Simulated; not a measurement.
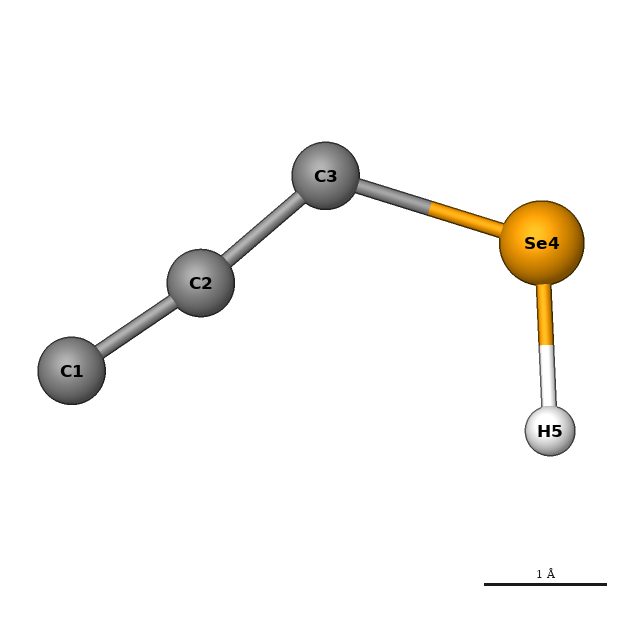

Numbered structure. Charge −1, singlet. Computed geometry: PBE-D4/def2-SVPD optimisation. No frequency run is at hand to confirm it as a minimum.

Q: Describe the coordination of atom 4.

A: Se4 has 2 neighbours (C3 at 1.86, H5 at 1.55 Å); the arrangement is bent.

Q: How are the neighbours of atom 2 arranged?

A: C2 has 2 neighbours (C1 at 1.29, C3 at 1.36 Å); the arrangement is linear.

Q: What is the geometry at C3?

A: C3 has 2 neighbours (C2 at 1.36, Se4 at 1.86 Å); the arrangement is bent.

Timing: a run of the calculation behind this (5 atoms in its input) took 43 s (wall time) on 2 threads of Intel Xeon Platinum 8259CL. The host was shared with other jobs. The program was a development build.
